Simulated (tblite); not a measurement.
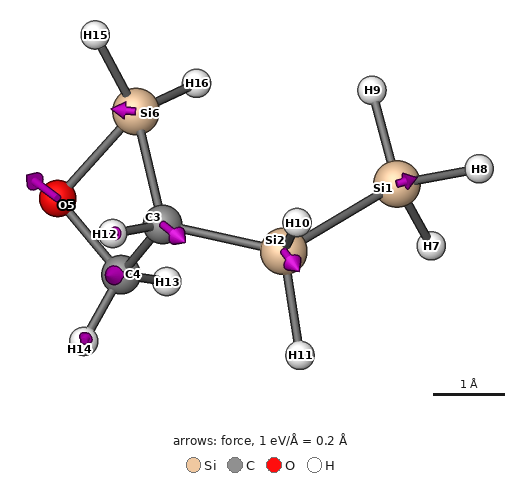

Starting geometry of C₂H₁₀OSi₃ with the computed forces as purple arrows. A ball-and-stick model, seen at a tilt.

Method: tblite, GFN2-xTB geometry optimisation, gas phase. 

> What follows when this structure is relaxed?

It isn't relaxed: the largest force vector, on O5, is 4.30 eV/Å. The final displacements have little in common with the starting forces (cosine between the two patterns 0.12). The atom that moves furthest after the best rigid fit is H16 (1.25 Å). By element the largest moves are H 1.25 Å, O 1.01 Å, Si 0.30 Å, C 0.28 Å. Some distances before and after: Si1–Si2 2.209 → 2.309 Å, Si2–C3 1.812 → 1.897 Å, C3–Si6 1.843 → 1.912 Å, O5–Si6 1.710 → 1.656 Å. Bond angles that change, for instance: C3–C4–O5 87.0° → 100.6°, C3–Si6–O5 68.6° → 79.1°, H13–C4–H14 115.3° → 108.7°. Among other motions, torsion angles change about C4–O5 by about 35°, C3–C4 by about 35°, C3–Si6 by about 35°. Over 115 geometry steps the energy falls by 133.8 kJ/mol.

The GFN2-xTB geometry optimisation behind this (16 atoms in its input) took 0.91 s of wall time on one thread of Arm Neoverse V1, with a peak memory of 0.18 GiB. The host was shared, so the time is rough.
